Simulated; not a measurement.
The system is Ge wire along [110], 6 atoms a period, H-terminated.

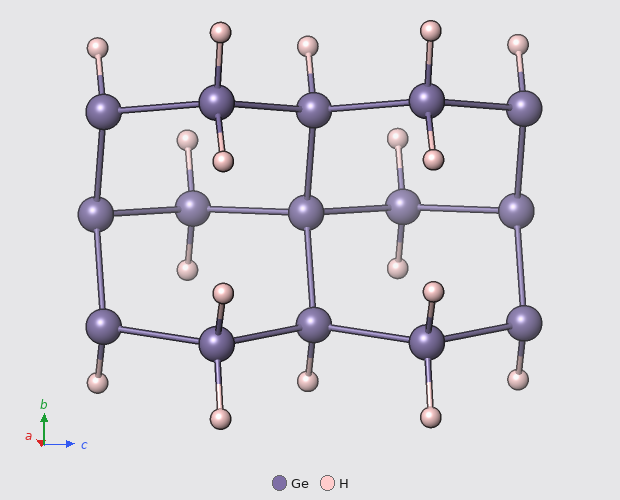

The structure (germanium purple, hydrogen pink). 1×1×2 cells are drawn. Some periodic images of atoms are drawn too.

The cell holds 14 atoms: 6 Ge and 8 H. Its edges and angles: a = 12.921 Å, b = 13.420 Å, c = 4.062 Å, α = 90.0°, β = 90.0°, γ = 90.0°. Vacuum lies along a and b. The structure's axis is c.

```xyz
14
Lattice="12.9210 0.0000 0.0000 0.0000 13.4200 0.0000 0.0000 0.0000 4.0619" Properties=species:S:1:pos:R:3
Ge    5.7189    4.6439    0.0000
H     6.7560    3.4879    0.0000
Ge    7.0528    6.7102    0.0000
H     3.7011    2.9910    2.0310
H     3.2430    5.4396    2.0310
H     3.7011   10.4294    2.0310
H     3.2430    7.9808    2.0310
Ge    4.3725    4.3860    2.0310
Ge    4.3725    9.0344    2.0310
Ge    8.4468    6.7102    2.0310
H     9.3633    5.4618    2.0310
H     9.3633    7.9586    2.0310
Ge    5.7189    8.7765    0.0000
H     6.7560    9.9325    0.0000
```

Method: DFT r2SCAN, plane waves, PAW; bands of a perfect wire at the PBE geometry; PAW set soft_1. Settings: cutoff 500 eV, 1×1×15 k-mesh, Fermi-Dirac occupations, smearing width 0.05 eV, PAW set soft 1.

**Question.** Give the electronic bands at this level of theory.

The 92 valence electrons fill 46 bands exactly, which allows a gap. The path shows a direct gap of 2.58 eV (valence top at Γ, conduction bottom at Γ).

Electronic bands along the path, in eV, zero at the Fermi level:

```
point  band 43  band 44  band 45  band 46  band 47  band 48  band 49  band 50
    Γ    -2.43    -2.37    -1.79    -1.28     1.30     1.36     1.38     2.84
    Z    -4.00    -3.56    -3.02    -2.96     2.16     2.48     2.74     2.90
```

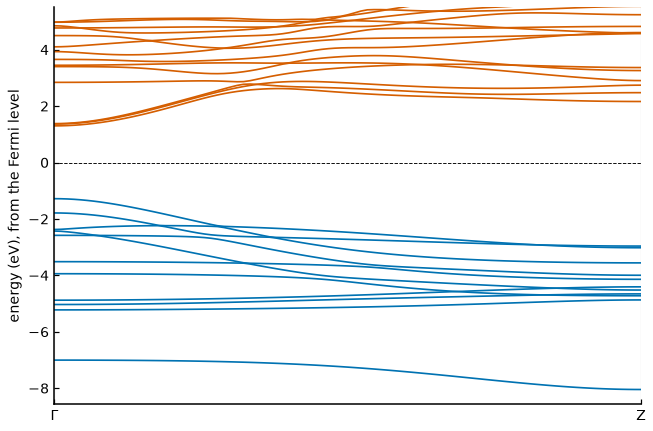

Electronic bands along the path; lines of filled and empty bands in two colours.

The run (SCF and bands, r2SCAN, Ge3H4, 14 atoms, k-mesh 1×1×15, cutoff 500 eV) took 2 min on 4 threads of Arm Neoverse V1, shared host.

[Logs are printed without paths, hosts, clocks, repeated set-up lines and the standing remarks that a program may print on its own settings, such as how far it seeks lower states.]

[Hosts, paths, dates, database ids (printed as entryN), source tags and the programs' standing remarks are cut or masked in the printed files.]
